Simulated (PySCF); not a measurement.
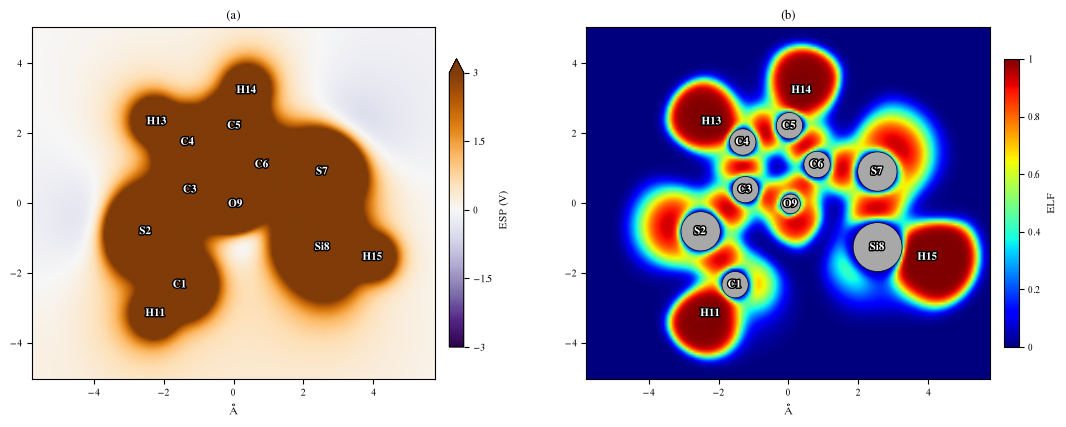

Figure. C₅H₈OS₂Si (SMILES CSc1ccc(S[SiH3])o1). (a) electrostatic potential; (b) electron localisation function on the plane of atoms C5, C4 and H13. Grey discs cover the atomic cores in the ELF map.

Geometry: GFN2-xTB.

All numbers below come from PySCF, PBE0/pcSseg-1, SCF density, gas phase, non-relativistic.

| atom | x (Å) | y (Å) | z (Å) |
| --- | --- | --- | --- |
| C | -1.8318 | 1.8095 | -0.1565 |
| S | -2.3816 | 0.3700 | 0.8075 |
| C | -1.0063 | -0.6879 | 0.5931 |
| C | -0.7858 | -1.9452 | 1.0743 |
| C | 0.4900 | -2.3331 | 0.5944 |
| C | 0.9503 | -1.2841 | -0.1430 |
| S | 2.4276 | -1.0437 | -1.0249 |
| Si | 1.9835 | 0.9511 | -1.7303 |
| O | 0.0460 | -0.2704 | -0.1531 |
| H | -0.9171 | 2.2068 | 0.2721 |
| H | -2.6313 | 2.5397 | -0.0878 |
| H | -1.6756 | 1.5181 | -1.1903 |
| H | -1.4503 | -2.5134 | 1.6899 |
| H | 0.9982 | -3.2579 | 0.7662 |
| H | 3.1787 | 1.2588 | -2.4948 |
| H | 1.8148 | 1.8120 | -0.5674 |
| H | 0.7837 | 0.8816 | -2.5535 |

Interpret the plot.

- The section cuts through C, S, Si, O and H sites.
- C–O (1.36 Å): the ELF peaks at about 0.90 between the atoms, as expected for a shared but strongly polarised pair.
- C–C (1.36 Å): the ELF peaks at about 0.95 between the atoms; a covalent bond.
- C–S (1.74 Å): the ELF peaks at about 0.95 between the atoms, as expected for localised, covalent bonding.
- Si–S (2.16 Å): the ELF peaks at about 0.95 between the atoms, as expected for a shared electron pair.
- C–H (1.07 Å): the ELF climbs to about 1 towards the hydrogen, as it does in any bond to H (a covalent bond by its length).
- The ELF also peaks beside S2, O9 and S7, away from the bonds: lone-pair regions.
- Outside the dense part of the molecule the potential is most negative (−0.5 V) near S7.

The PBE0/pcSseg-1 NMR shielding run behind this (17 atoms in its input) took 88 s of wall time on one thread of Arm Neoverse V1, with a peak memory of 1 GiB. The host was shared with other jobs.
